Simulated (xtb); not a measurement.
## Run report: BH$_{3}$O (charge −1), geometry relaxation (part 1 of 4)

- system: BH$_{3}$O, charge −1, multiplicity 4, SMILES [BH2-]O
- method: GFN2-xTB (xtb 6.7.1)

The geometry comes from this level: RDKit embedding + UFF.

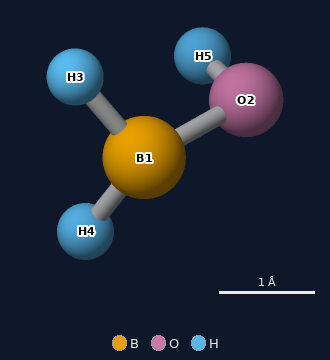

*The starting structure (ball-and-stick view, seen at a tilt; atoms are numbered from 1 in the order of the input).*

Bond lengths as drawn: B–H 1.19 Å, B–O 1.47 Å and H–O 0.99 Å.

## Input file
```python
from pathlib import Path
import subprocess as sp
from rdkit import Chem
from rdkit.Chem import AllChem

smiles = "[BH2-]O"
m = Chem.AddHs(Chem.MolFromSmiles(smiles))
params = AllChem.ETKDGv3()
params.randomSeed = 898
AllChem.EmbedMolecule(m, params)
AllChem.UFFOptimizeMolecule(m)
Path("mol.xyz").write_text(Chem.MolToXYZBlock(m))

cmd = ["xtb", "mol.xyz", "--wbo", "--norestart", "--ohess", "--input", "input.inp", "--chrg", "-1", "-u", "3", "--parallel", "1"]
with open("xtb.out", "w") as log:
    sp.run(cmd, stdout=log, stderr=sp.DEVNULL)
print(open("xtb.out").read())
```

## File input.inp
```
$hess
   sccacc=1
$thermo
   sthr=100
$end
```

## File mol.xyz
```
5

B     -0.487562   -0.076648    0.389895
O      0.934338   -0.446133    0.292454
H     -0.603075    1.110327    0.408256
H     -1.094538   -0.533678   -0.529503
H      1.250837   -0.053869   -0.561102
```

Launch command:
```bash
python calc.py
```

## The program's output
```
* xtb version 6.7.1
   ID    Z sym.   atoms
    1    5 B      1
    2    8 O      2
    3    1 H      3-5

           -------------------------------------------------
          |                Calculation Setup                |
           -------------------------------------------------

          program call               : xtb mol.xyz --wbo --norestart --ohess --input input.inp --chrg -1 -u 3 --parallel 1
          coordinate file            : mol.xyz
          omp threads                :                     1

           -------------------------------------------------
          |                 G F N 2 - x T B                 |
           -------------------------------------------------

      * Hamiltonian:
        H0-scaling (s, p, d)           1.850000    2.230000    2.230000
        zeta-weighting                 0.500000
      * Dispersion:
        s8                             2.700000
        a1                             0.520000
        a2                             5.000000
        s9                             5.000000
      * Repulsion:
        kExp                           1.500000    1.000000
        rExp                           1.000000
      * Coulomb:
        alpha                          2.000000
        third order                    shell-resolved
        anisotropic                    true
        a3                             3.000000
        a5                             4.000000
        cn-shift                       1.200000
        cn-exp                         4.000000
        max-rad                        5.000000

          ...................................................
          :                      SETUP                      :
          :.................................................:
          :  # basis functions                  11          :
          :  # atomic orbitals                  11          :
          :  # shells                            7          :
          :  # electrons                        13          :
          :  max. iterations                   250          :
          :  Hamiltonian                  GFN2-xTB          :
          :  restarted?                      false          :
          :  GBSA solvation                  false          :
          :  PC potential                    false          :
          :  electronic temp.          300.0000000     K    :
          :  accuracy                    1.0000000          :
          :  -> integral cutoff          0.2500000E+02      :
          :  -> integral neglect         0.1000000E-07      :
          :  -> SCF convergence          0.1000000E-05 Eh   :
          :  -> wf. convergence          0.1000000E-03 e    :
          :  Broyden damping             0.4000000          :
          :  net charge                         -1          :
          :  unpaired electrons                  3          :
          ...................................................

 iter      E             dE          RMSdq      gap      omega  full diag
   1     -6.2793109 -0.627931E+01  0.104E+01    6.67       0.0  T
   2     -6.4140809 -0.134770E+00  0.716E+00    3.90       1.0  T
   3     -6.4437573 -0.296763E-01  0.387E+00    4.42       1.0  T
   4     -6.4625114 -0.187541E-01  0.165E+00    3.84       1.0  T
   5     -6.4674582 -0.494680E-02  0.113E+00    4.32       1.0  T
   6     -6.4738059 -0.634770E-02  0.405E-01    4.02       1.0  T
   7     -6.4746895 -0.883571E-03  0.115E-01    4.11       1.0  T
   8     -6.4747685 -0.790704E-04  0.164E-02    4.09       2.7  T
   9     -6.4747697 -0.114431E-05  0.428E-03    4.09      10.4  T
  10     -6.4747697 -0.606167E-07  0.282E-03    4.09      15.9  T
  11     -6.4747698 -0.412732E-07  0.371E-04    4.09     120.6  T
  12     -6.4747698 -0.598601E-09  0.187E-04    4.09     239.7  T

   *** convergence criteria satisfied after 12 iterations ***

         #    Occupation            Energy/Eh            Energy/eV
      -------------------------------------------------------------
         1        2.0000           -0.3724499             -10.1349
         2        2.0000           -0.2477629              -6.7420
         3        2.0000           -0.2276999              -6.1960
         4        2.0000           -0.1842999              -5.0151
         5        2.0000           -0.1650369              -4.4909
         6        1.0000           -0.1148055              -3.1240
         7        1.0000            0.0592395               1.6120
         8        1.0000            0.3825724              10.4103 (HOMO)
         9                          0.5327628              14.4972 (LUMO)
        10                          0.5660404              15.4027
        11                          0.6805639              18.5191
      -------------------------------------------------------------
                  HL-Gap            0.1501905 Eh            4.0869 eV
             Fermi-level            0.1588732 Eh            4.3232 eV

 SCC (total)                   0 d,  0 h,  0 min,  0.002 sec
 SCC setup                      ...        0 min,  0.000 sec (  3.319%)
 Dispersion                     ...        0 min,  0.000 sec (  1.448%)
 classical contributions        ...        0 min,  0.000 sec (  0.645%)
 integral evaluation            ...        0 min,  0.000 sec (  8.585%)
 iterations                     ...        0 min,  0.001 sec ( 65.032%)
 molecular gradient             ...        0 min,  0.000 sec ( 17.281%)
 printout                       ...        0 min,  0.000 sec (  3.239%)

         :::::::::::::::::::::::::::::::::::::::::::::::::::::
         ::                     SUMMARY                     ::
         :::::::::::::::::::::::::::::::::::::::::::::::::::::
         :: total energy              -6.437902443628 Eh    ::
         :: gradient norm              0.797324148079 Eh/a0 ::
         :: HOMO-LUMO gap              4.086891082223 eV    ::
         ::.................................................::
         :: SCC energy                -6.474769753881 Eh    ::
         :: -> isotropic ES            0.219626207053 Eh    ::
         :: -> anisotropic ES         -0.009188385676 Eh    ::
         :: -> anisotropic XC          0.001333044077 Eh    ::
         :: -> dispersion             -0.001816014372 Eh    ::
         :: repulsion energy           0.036867310253 Eh    ::
         :: add. restraining           0.000000000000 Eh    ::
         :: total charge              -1.000000000000 e     ::
         :::::::::::::::::::::::::::::::::::::::::::::::::::::

      -----------------------------------------------------------
     |                   =====================                   |
     |                        A N C O P T                        |
     |                   =====================                   |
     |               Approximate Normal Coordinate               |
     |                Rational Function Optimizer                |
      -----------------------------------------------------------
      -----------------------------------------------------------
     |                   =====================                   |
     |                        A N C O P T                        |
     |                   =====================                   |
     |               Approximate Normal Coordinate               |
     |                Rational Function Optimizer                |
      -----------------------------------------------------------

          ...................................................
          :                      SETUP                      :
          :.................................................:
          :   optimization level            normal          :
          :   max. optcycles                   200          :
          :   ANC micro-cycles                  20          :
          :   degrees of freedom                 9          :
          :.................................................:
          :   RF solver                   davidson          :
          :   write xtbopt.log                true          :
          :   linear?                        false          :
          :   energy convergence         0.5000000E-05 Eh   :
          :   grad. convergence          0.1000000E-02 Eh/α :
          :   maxmium RF displ.          1.0000000          :
          :   Hlow (freq-cutoff)         0.1000000E-01      :
          :   Hmax (freq-cutoff)         5.0000000          :
          :   S6 in model hess.         20.0000000          :
          ...................................................

generating ANC from exact Hessian ...
Using Lindh-Hessian (1995)
 Shifting diagonal of input Hessian by    0.0000000000000000
 Lowest  eigenvalues of input Hessian
    0.000000    0.000000    0.000000    0.000000    0.000000    0.000000
    0.013121    0.031517    0.053091    0.068116    0.189972    0.444967
    0.750944    0.996845    1.232920
 Highest eigenvalues
    0.068116    0.189972    0.444967    0.750944    0.996845    1.232920

........................................................................
.............................. CYCLE    1 ..............................
........................................................................

 iter      E             dE          RMSdq      gap      omega  full diag
   1     -6.4747698 -0.647477E+01  0.267E-06    4.09       0.0  T
   2     -6.4747698  0.000000E+00  0.268E-06    4.09   16707.7  T
   3     -6.4747698 -0.319744E-13  0.742E-07    4.09   60264.1  T
     SCC iter.                  ...        0 min,  0.001 sec
     gradient                   ...        0 min,  0.000 sec
 * total energy  :    -6.4379024 Eh     change       -0.2208420E-09 Eh
   gradient norm :     0.7973312 Eh/α   predicted     0.0000000E+00 (-100.00%)
   displ. norm   :     0.5698611 α      lambda       -0.4349360E+00
   maximum displ.:     0.3752243 α      in ANC's #9, #8, #5, ...

........................................................................
.............................. CYCLE    2 ..............................
........................................................................

 iter      E             dE          RMSdq      gap      omega  full diag
   1     -6.6990607 -0.669906E+01  0.194E+00    9.09       0.0  T
   2     -6.7009459 -0.188526E-02  0.193E+00    8.51       1.0  T
   3     -6.7087445 -0.779851E-02  0.894E-01    8.66       1.0  T
   4     -6.7088474 -0.102990E-03  0.206E-01    8.54       1.0  T
   5     -6.7088687 -0.212024E-04  0.701E-02    8.55       1.0  T
   6     -6.7088731 -0.447470E-05  0.879E-03    8.57       5.1  T
   7     -6.7088731 -0.218036E-07  0.391E-03    8.57      11.4  T
   8     -6.7088732 -0.956425E-08  0.646E-04    8.57      69.2  T
   9     -6.7088732 -0.342436E-09  0.115E-04    8.57     387.5  T
     SCC iter.                  ...        0 min,  0.001 sec
     gradient                   ...        0 min,  0.000 sec
 * total energy  :    -6.6898611 Eh     change       -0.2519586E+00 Eh
   gradient norm :     0.2161414 Eh/α   predicted    -0.2880890E+00 (  14.34%)
   displ. norm   :     0.2028361 α      lambda       -0.4266989E-01
   maximum displ.:     0.1912370 α      in ANC's #9, #8, #3, ...

........................................................................
.............................. CYCLE    3 ..............................
........................................................................

 iter      E             dE          RMSdq      gap      omega  full diag
   1     -6.7407862 -0.674079E+01  0.649E-01   10.95       0.0  T
   2     -6.7408306 -0.443573E-04  0.446E-01   10.94       1.0  T
   3     -6.7412173 -0.386703E-03  0.278E-01   10.96       1.0  T
   4     -6.7413240 -0.106687E-03  0.244E-02   10.96       1.8  T
   5     -6.7413239  0.638444E-07  0.140E-02   10.96       3.2  T
   6     -6.7413241 -0.192392E-06  0.211E-03   10.96      21.2  T
   7     -6.7413241 -0.170513E-08  0.253E-04   10.96     176.5  T
   8     -6.7413241 -0.246443E-10  0.754E-05   10.96     593.0  T
     SCC iter.                  ...        0 min,  0.001 sec
     gradient                   ...        0 min,  0.000 sec
 * total energy  :    -6.7210709 Eh     change       -0.3120987E-01 Eh
   gradient norm :     0.1103102 Eh/α   predicted    -0.2221272E-01 ( -28.83%)
   displ. norm   :     0.2478994 α      lambda       -0.2316787E-01
   maximum displ.:     0.1909007 α      in ANC's #9, #2, #3, ...

........................................................................
.............................. CYCLE    4 ..............................
........................................................................

 iter      E             dE          RMSdq      gap      omega  full diag
   1     -6.7564172 -0.675642E+01  0.872E-01   10.61       0.0  T
   2     -6.7566516 -0.234436E-03  0.476E-01   10.56       1.0  T
   3     -6.7570901 -0.438427E-03  0.376E-01   10.60       1.0  T
   4     -6.7573019 -0.211896E-03  0.251E-02   10.59       1.8  T
   5     -6.7573035 -0.160183E-05  0.126E-02   10.59       3.5  T
   6     -6.7573036 -0.227836E-07  0.172E-03   10.59      25.9  T
   7     -6.7573036 -0.143942E-08  0.294E-04   10.59     152.3  T
   8     -6.7573036 -0.302949E-10  0.123E-04   10.59     364.7  T
     SCC iter.                  ...        0 min,  0.000 sec
     gradient                   ...        0 min,  0.000 sec
 * total energy  :    -6.7370470 Eh     change       -0.1597602E-01 Eh
   gradient norm :     0.0500162 Eh/α   predicted    -0.1229581E-01 ( -23.04%)
   displ. norm   :     0.1635010 α      lambda       -0.7820354E-02
   maximum displ.:     0.1395379 α      in ANC's #9, #5, #8, ...

........................................................................
.............................. CYCLE    5 ..............................
........................................................................

 iter      E             dE          RMSdq      gap      omega  full diag
   1     -6.7621697 -0.676217E+01  0.430E-01    9.90       0.0  T
   2     -6.7622216 -0.519102E-04  0.239E-01    9.88       1.0  T
   3     -6.7623060 -0.844123E-04  0.189E-01    9.90       1.0  T
   4     -6.7623619 -0.559230E-04  0.151E-02    9.89       3.0  T
   5     -6.7623621 -0.196662E-06  0.738E-03    9.89       6.1  T
   6     -6.7623622 -0.424794E-07  0.197E-03    9.89      22.7  T
   7     -6.7623622 -0.438098E-09  0.239E-04    9.89     186.8  T
   8     -6.7623622 -0.234008E-10  0.122E-04    9.89     366.3  T
     SCC iter.                  ...        0 min,  0.000 sec
     gradient                   ...        0 min,  0.000 sec
 * total energy  :    -6.7425342 Eh     change       -0.5487246E-02 Eh
   gradient norm :     0.0285070 Eh/α   predicted    -0.4014705E-02 ( -26.84%)
   displ. norm   :     0.1437470 α      lambda       -0.3425226E-02
   maximum displ.:     0.1070829 α      in ANC's #9, #5, #8, ...

........................................................................
.............................. CYCLE    6 ..............................
........................................................................
```

Timing: the xtb run behind this (5 atoms in its input) took 0.35 s of wall time on one thread of Intel Xeon Platinum 8259CL (Skylake/Cascade Lake). The host was shared with other jobs.
